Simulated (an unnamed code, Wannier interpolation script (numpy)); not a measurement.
# Spin Hall response of honeycomb SnPb sheet capped with I on both sides

How well does honeycomb SnPb sheet capped with I on both sides turn a charge current into a spin current?

Main program and level: unnamed code; PBE, plane waves, spinors with spin–orbit coupling; Wannier interpolation.

**1. Starting point**

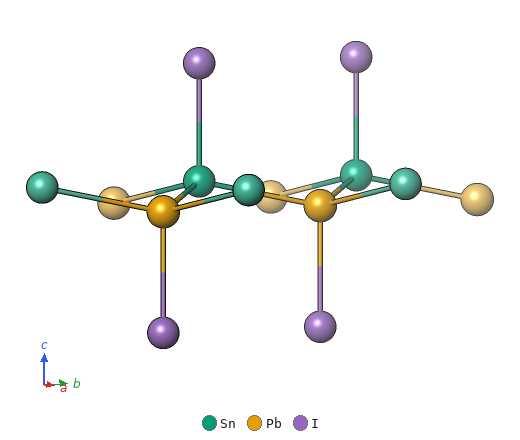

Start, viewed from the side, with the c axis up; tin teal, lead orange, iodine purple. 1×2×1 cells are drawn. Some periodic images of atoms are drawn too.

The cell holds 4 atoms: 1 Sn, 1 Pb and 2 I. Cell: a = 5.067 Å, b = 5.067 Å, c = 19.230 Å, α = 90.0°, β = 90.0°, γ = 120.0°. own sheet built from covalent radii, 13 A of vacuum; start for a relaxation. Vacuum lies along c.

 

**2. Coarse relaxation**

The built sheet is only a guess, so atoms and in-plane cell are relaxed first, cheaply: no spin–orbit coupling and a coarse mesh. The height of the cell is held.

input.yaml

```yaml
crystal:
  lattice:
    - [5.066998, 0.0, 0.0]
    - [-2.533499, 4.388149, 0.0]
    - [0.0, 0.0, 19.23]
  atoms:
    - { symbol: Sn, position: [0.33333333, 0.66666667, 0.51651066] }
    - { symbol: Pb, position: [0.66666667, 0.33333333, 0.48530941] }
    - { symbol: I, position: [0.33333333, 0.66666667, 0.66107644] }
    - { symbol: I, position: [0.66666667, 0.33333333, 0.33710348] }
kpoints:
  mp_grid: { grid: [4, 4, 1] }
scf:
  occupations: { method: fermi_dirac, width: 0.05 }
  max_iter: 100
  lower_state_search: "off"
hamiltonian:
  xc: pbe
  pseudopotentials: { kind: paw, paw: { folder: soft_1 } }
relax:
  adjacent_minimum: "off"
  f_tol: 0.05
  max_steps: 40
  cell: { fix: [c, alpha, beta] }
```

Launch:

```
> dft run input.yaml --threads 4 --pin off --max-ram 10240MiB --backend cpu --events-out ev --progress --plain --runs-dir out
```

Numbers of over 12 decimals in the logs are rounded to 6 here.

Output:

```text
Engine: dft, aarch64-unknown-linux-gnu
Pseudopotentials: kind: paw
Pseudopotential: Sn, paw, valence charge 14, recommended cutoff 420 eV (normal), soft_1/Sn.paw
Pseudopotential: Pb, paw, valence charge 14, recommended cutoff 420 eV (normal), soft_1/Pb.paw
Pseudopotential: I, paw, valence charge 17, recommended cutoff 420 eV (normal), soft_1/I.paw
Functional definition: PBE
[...]
cell:  # Å, volume = 441.8248 Å³
    - [5.150745, 0.0, 0]
    - [-2.575373, 4.460676, 0]
    - [0, 0, 19.23]
  atoms:
    - { symbol: Sn, position: [0.333333, 0.666667, 0.517979] }
    - { symbol: Pb, position: [0.666667, 0.333333, 0.484103] }
    - { symbol: I, position: [0.333333, 0.666667, 0.661050] }
    - { symbol: I, position: [0.666667, 0.333333, 0.336868] }
[key lines of the parts left out:]
SCF converged after 7 iterations
Free energy (F): -32959.813737 eV
Fermi energy:    -1.379177 eV
P = ⅓ Tr σ = 0.0012 GPa (0.012 kbar)
```

Wall time 12 s (4 threads of Arm Neoverse V1, shared host); peak memory 0.76 GiB.

Step by step:

```
step  energy less that of the first step (eV)  largest force component (eV/Å)  pressure (GPa)  volume (Å³)
   1                                   0.0000                          0.3339            0.10       427.57
   2                                  -0.0110                          0.0937           -0.03       433.98
   3                                  -0.0180                          0.0779            0.10       436.61
   4                                  -0.0193                          0.0212            0.04       438.60
   5                                  -0.0198                          0.0063            0.00       441.82
  6*                                  -0.0202                          0.0063            0.00       441.82
```

Relaxation steps marked * repeat the geometry before them on a plane-wave basis chosen anew for their cell, so energy and pressure can jump there.

The run keeps the 6 symmetry operations that it works with, so distortions that break them were not tested.

```
cell as run  before  after  change
      a (Å)   5.067  5.151  +1.7 %
      b (Å)   5.067  5.151  +1.7 %
```

The atoms that moved most (Å, along periodic axes as changes of fractional coordinates times the final cell, across vacuum about the mean position):

```
atom     dx     dy      dz  length
 Sn1  0.000  0.000   0.028   0.028
 Pb2  0.000  0.000  -0.023   0.023
```

The relaxed structure:

```cif
data_structure
_symmetry_space_group_name_H-M 'P 1'
_symmetry_Int_Tables_number 1
_cell_length_a 5.1507
_cell_length_b 5.1507
_cell_length_c 19.2300
_cell_angle_alpha 90.000
_cell_angle_beta 90.000
_cell_angle_gamma 120.000
_cell_volume 441.82
loop_
_atom_site_label
_atom_site_type_symbol
_atom_site_fract_x
_atom_site_fract_y
_atom_site_fract_z
_atom_site_occupancy
Sn1 Sn 0.33333 0.66667 0.51798 1
Pb2 Pb 0.66667 0.33333 0.48410 1
I3 I 0.33333 0.66667 0.66105 1
I4 I 0.66667 0.33333 0.33687 1
```

**3. Relaxation**

A finer mesh and a tighter force limit carry the relaxation on; a new start also renews the basis for the changed cell.

input.yaml, the sections that differ from step 2:

```yaml
crystal:
  lattice:
    - [5.1507453937, 0.0, 0.0]
    - [-2.5753726969, 4.4606763594, 0.0]
    - [0.0, 0.0, 19.23]
  atoms:
    - { symbol: Sn, position: [0.3333333333, 0.6666666667, 0.5179791946] }
    - { symbol: Pb, position: [0.6666666667, 0.3333333333, 0.4841027386] }
    - { symbol: I, position: [0.3333333333, 0.6666666667, 0.6610500229] }
    - { symbol: I, position: [0.6666666667, 0.3333333333, 0.336868034] }
kpoints:
  mp_grid: { grid: [6, 6, 1] }
relax:
  adjacent_minimum: "off"
  f_tol: 0.01
  max_steps: 60
  cell: { fix: [c, alpha, beta] }
# scf, hamiltonian: as in step 2
```

Output:

```text
[...]
Crystal: 4 atoms, lattice volume = 441.825 Å³
Basis set: ecut = 420 eV, 8723 PW (Γ), exchange–correlation on 72×72×270 points (8 copies of the dense FFT grid, shifted against one another)
Bands: 38, of which v1, the nominal top of the filled ones, is band 31 counted from 1 (30 counted from 0)
Symmetry: 6 space group operations
[...]
k-points: 7 of 36 (time reversal used)
[...]
--- Relaxed structure (4 steps of the walk, 4 accepted, 1 SCFs on fresh bases) ---
[...]
cell:  # Å, volume = 439.7735 Å³
    - [5.138775, 2.880050394018516e-11, 0]
    - [-2.569387, 4.450309, 0]
    - [0, 0, 19.23]
  atoms:
    - { symbol: Sn, position: [0.333333, 0.666667, 0.518590] }
    - { symbol: Pb, position: [0.666667, 0.333333, 0.483477] }
    - { symbol: I, position: [0.333333, 0.666667, 0.661475] }
    - { symbol: I, position: [0.666667, 0.333333, 0.336457] }
[key lines of the parts left out:]
SCF converged after 6 iterations
Free energy (F): -32959.840387 eV
Fermi energy:    -1.341306 eV
P = ⅓ Tr σ = -0.0072 GPa (-0.072 kbar)
```

Elapsed: 13 s, on 4 threads; peak memory 0.83 GiB; 51 s of CPU time.

The steps of the relaxation:

```
step  energy less that of the first step (eV)  largest force component (eV/Å)  pressure (GPa)  volume (Å³)
   1                                   0.0000                          0.0408           -0.02       441.82
   2                                  -0.0001                          0.0215           -0.04       440.48
   3                                  -0.0005                          0.0165           -0.01       440.32
   4                                  -0.0006                          0.0051           -0.01       439.77
  5*                                  -0.0006                          0.0051           -0.01       439.77
```

Relaxation steps marked * repeat the geometry before them on a plane-wave basis chosen anew for their cell, so energy and pressure can jump there.

The run keeps the 6 symmetry operations that it works with, so distortions that break them were not tested.

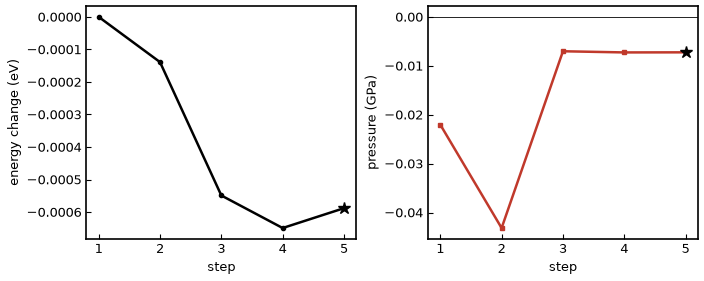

Energy and pressure along the relaxation. Stars mark steps on a basis chosen anew.

```
cell as run  before  after  change
      a (Å)   5.151  5.139  -0.2 %
      b (Å)   5.151  5.139  -0.2 %
```

The atoms that moved most (Å, along periodic axes as changes of fractional coordinates times the final cell, across vacuum about the mean position):

```
atom     dx     dy      dz  length
 Pb2  0.000  0.000  -0.012   0.012
 Sn1  0.000  0.000   0.012   0.012
  I3  0.000  0.000   0.008   0.008
  I4  0.000  0.000  -0.008   0.008
```

Final coordinates:

```xyz
4
Lattice="5.1388 0.0000 0.0000 -2.5694 4.4503 0.0000 0.0000 0.0000 19.2300" Properties=species:S:1:pos:R:3
Sn    0.0000    2.9669    9.9725
Pb    2.5694    1.4834    9.2973
I     0.0000    2.9669   12.7202
I     2.5694    1.4834    6.4701
```

The relaxations use PAW potentials, the runs below norm-conserving ones.

**4. Self-consistent run**

A spin Hall current needs spin–orbit coupling here, so the states are spinors from the start. The run fixes the density and the energy scale for the windows of the Wannier step. A path through the zone is solved too, as a test for the model.

input.yaml

```yaml
crystal:
  lattice:
    - [5.1387746181, 0.0, 0.0]
    - [-2.5693873091, 4.4503093636, 0.0]
    - [0.0, 0.0, 19.23]
  atoms:
    - { symbol: Sn, position: [0.3333333333, 0.6666666667, 0.5185903582] }
    - { symbol: Pb, position: [0.6666666667, 0.3333333333, 0.4834770418] }
    - { symbol: I, position: [0.3333333333, 0.6666666667, 0.6614754294] }
    - { symbol: I, position: [0.6666666667, 0.3333333333, 0.3364571607] }
kpoints:
  mp_grid: { grid: [6, 6, 1], shift: [0.5, 0.5, 0.0] }
  band_path:
    path:
      - [0.0, 0.0, 0.0]
      - [0.5, 0.0, 0.0]
      - [0.3333333333, 0.3333333333, 0.0]
      - [0.0, 0.0, 0.0]
    npoints: 15
scf:
  occupations: { method: fermi_dirac, width: 0.05 }
  n_extra_bands: 12
  max_iter: 120
  lower_state_search: "off"
hamiltonian:
  xc: pbe
  pseudopotentials: { kind: nc_fr }
magnetization:
  noncollinear: true
  spin_orbit: true
basis:
  ecutwfc: 780.0
  xc_grid: 4
output:
  write_bands: true
  eigenvalues: true
checkpoint:
  write: ck
```

Output:

```text
Warning: basis.ecutwfc = 780 eV is below the records' recommended 979.609905 eV, and the density's cutoff is lower with it unless basis.ecutrho_ratio is high enough to keep the records' density cutoff: compare with a run at a higher cutoff
Warning: crystal.symmetry: narrowed to the stabiliser of the k-point mesh — unitary ops 6 → 2, anti-unitary 6 → 2; excluded 8 operations that carry a point of the 6×6×1 mesh (shift [0.5, 0.5, 0]) off the mesh (the run samples exactly the mesh kpoints.mp_grid names, as under crystal.symmetry.detect: false, and its converged state has the mesh's symmetry, not the crystal's; ε∞, the Born charges and the force constants  [...]
[...]
non-collinear run that drives no moment, with spin-orbit: no starting moment large enough to seed its density (crystal.atoms[].spin), no starting occupations that ask for one, no magnetisation constraint and no magnetic field, so the semilocal B_xc is pinned to zero
Crystal: 4 atoms, lattice volume = 439.774 Å³
Basis set: ecut = 780 eV, 21753 PW (Γ), exchange–correlation on 192×192×720 points (64 copies of the dense FFT grid, shifted against one another)
Bands: 54, of which v1, the nominal top of the filled ones, is band 42 counted from 1 (41 counted from 0)
Symmetry: 2 space group operations + 2 with time reversal
k-points: 12 of 36 (time reversal used)
Projection manifold: j_resolved (fully-relativistic pseudo-atomic orbitals)
[...]
SCF iter   1: F=—  HF=-4760.978311 eV  |F-HF|=—  |Δ(HF+E_count)|=         —  Δρ=9.87e-3  dr2=1.31e0  dr2_m=0.00e0 (ungated)  ethr=3.10e-3  |M|=0.00e0 ∫|m|=0.00e0 μB  |m|>n=0.0e0 m-floor=0.0e0 τ_xc=0.0e0  β_m=0.30  ⟨swp⟩=11.2  Hψ=3743  notcnv=0  defer=11
[...]
spin=Noncollinear: Resta preconditioning applied to the charge; magnetization (m_x, m_y, m_z) channels mix plain (no charge-response kernel on spin).
SCF iter   2: F=—  HF=-4760.741927 eV  |F-HF|=—  |Δ(HF+E_count)|=   2.36e-1  Δρ=6.42e-3  dr2=3.10e-1  dr2_m=0.00e0 (ungated)  ethr=3.10e-3  |M|=0.00e0 ∫|m|=0.00e0 μB  |m|>n=0.0e0 m-floor=0.0e0 τ_xc=0.0e0  β_m=0.43  ⟨swp⟩=2.8  Hψ=830  notcnv=0  defer=57
[...]
SCF iter   9: F=-4760.699808 eV  HF=-4760.699808 eV  |F-HF|=6.19e-8  |Δ(HF+E_count)|=   1.70e-6  Δρ=3.17e-6  dr2=8.28e-8  dr2_m=0.00e0 (ungated)  ethr=2.38e-10  |M|=0.00e0 ∫|m|=0.00e0 μB  |m|>n=0.0e0 m-floor=0.0e0 τ_xc=0.0e0  ⟨swp⟩=15.0  Hψ=3525  notcnv=0
SCF 1 converged in 9 iterations: F = -4760.699808 eV  dr2 = 8.28e-8
NSCF: frozen V_eff on 46 k-points
SCF converged after 9 iterations
Magnetization: |M| = 0.0000 μB,  M = (+0.0000, +0.0000, +0.0000) μB
Absolute magnetization: 0.0000 μB (∫|m|)
  site 0: m = (+0.0000, +0.0000, +0.0000) μB, |m| = 0.0000 μB  (R = 1.13 Å)
  site 1: m = (+0.0000, +0.0000, +0.0000) μB, |m| = 0.0000 μB  (R = 1.17 Å)
  site 2: m = (+0.0000, +0.0000, +0.0000) μB, |m| = 0.0000 μB  (R = 1.13 Å)
  site 3: m = (+0.0000, +0.0000, +0.0000) μB, |m| = 0.0000 μB  (R = 1.17 Å)
Free energy (F): -4760.699808 eV
[...]
Internal energy: -4760.699485 eV  (E = F + TS)
E sigma→0 (E₀):  -4760.699646 eV
Entropy (-TS):   -0.000322 eV (-0.081 meV/atom)
Fermi energy:    -1.551819 eV
[...]
--- Band table (eV; the first three rows and the last of 12) ---
  k-point 0: bands = [... 38 lower, -2.5474, -2.4509, -1.9454, -1.8410, -1.2061, -1.1062, 0.2284, 0.2807, ... 8 higher]
  k-point 1: bands = [... 38 lower, -2.7619, -2.6189, -2.1231, -2.0188, -0.8678, -0.7187, 0.5459, 0.6089, ... 8 higher]
  k-point 2: bands = [... 38 lower, -2.8485, -2.7390, -2.2374, -2.1563, -0.8620, -0.7191, 0.8773, 0.9523, ... 8 higher]
  k-point 11: bands = [... 38 lower, -2.7627, -2.7572, -2.0994, -2.0896, -1.0308, -1.0301, 0.7733, 0.8341, ... 8 higher]
```

Elapsed: 3.9 min, on 4 threads; peak memory 5.2 GiB.

The column dr2 measures how far the density is from self-consistency, as an energy; F and HF (Harris–Foulkes) agree once it is small.

Numbers from this step:

```
Fermi energy                      : -1.552 eV
gap, the smaller of mesh and path : 0.553 eV
```

The run, held to time reversal, converged; its Fermi energy lies at -1.55 eV on this program's zero.

The cutoff lies under the one recommended for these potentials, to save time; total energies need not be converged at it.

**5. Topological invariants**

The run restarts from the converged density, follows the filled states over planes of the zone, and reads parities where the symmetry of the state allows it.

Edit input.yaml of step 4 so:

```diff
@@ -12,9 +12,2 @@
   mp_grid: { grid: [6, 6, 1], shift: [0.5, 0.5, 0.0] }
-  band_path:
-    path:
-      - [0.0, 0.0, 0.0]
-      - [0.5, 0.0, 0.0]
-      - [0.3333333333, 0.3333333333, 0.0]
-      - [0.0, 0.0, 0.0]
-    npoints: 15
 scf:
@@ -33,6 +26,5 @@
   xc_grid: 4
+checkpoint:
+  read: ck
 output:
-  write_bands: true
-  eigenvalues: true
-checkpoint:
-  write: ck
+  topological_invariants: true
```

Output:

```text
[...]
Crystal: 4 atoms, lattice volume = 439.774 Å³
Basis set: ecut = 780 eV, 21753 PW (Γ), exchange–correlation on 192×192×720 points (64 copies of the dense FFT grid, shifted against one another)
Bands: 54, of which v1, the nominal top of the filled ones, is band 42 counted from 1 (41 counted from 0)
[...]
--- Topological invariants of the lowest 42 bands, as many as the electrons (of this functional, at the state reached) ---
  two sampled axes: the sheet's index is ν = 1
  bands 42 and 43 are separated throughout the plane, as estimated from the states at the SCF's k-points
  smallest direct gap kept (no minimum is searched for): 0.6027 eV, known to 8.5e-4 eV, at k = (-0.0417, 0.1250, 0.0000) in reciprocal vectors
  plane       ν
  k3 = 0      1
[key lines of the parts left out:]
Converged-ψ floor refinement (derivative, response, wavefunction or occupation consumer): ⟨swp⟩=10.1  Hψ=2938  notcnv=0
SCF converged after 3 iterations
Magnetization: |M| = 0.0000 μB,  M = (+0.0000, +0.0000, +0.0000) μB
Free energy (F): -4760.699808 eV
Fermi energy:    -1.551794 eV
```

Elapsed: 3 min, on 4 threads; peak memory 5 GiB; 12 min of CPU time.

Planes of the zone:

```
normal   place  result
    b3  centre   ν = 1
```

The Z₂ index is 1: the filled bands are those of a quantum spin Hall system, with protected edge states across the direct gap.

[end of part 1 of 3]

[Logs and program files are shortened in this print: banners, set-up blocks, solver, clock and traceback lines can be left out without a mark of their own.]

[Logs are printed without paths, hosts, clocks, repeated set-up lines and the standing remarks that a program may print on its own settings, such as how far it seeks lower states.]

[Hosts, paths, dates, database ids (printed as entryN), source tags and the programs' standing remarks are cut or masked in the printed files.]

[Where a cell is said to come from a database of computed structures, the database is the Materials Project.]

[Lattice constants of own cells that a recipe calls measured were typed without a cited source.]
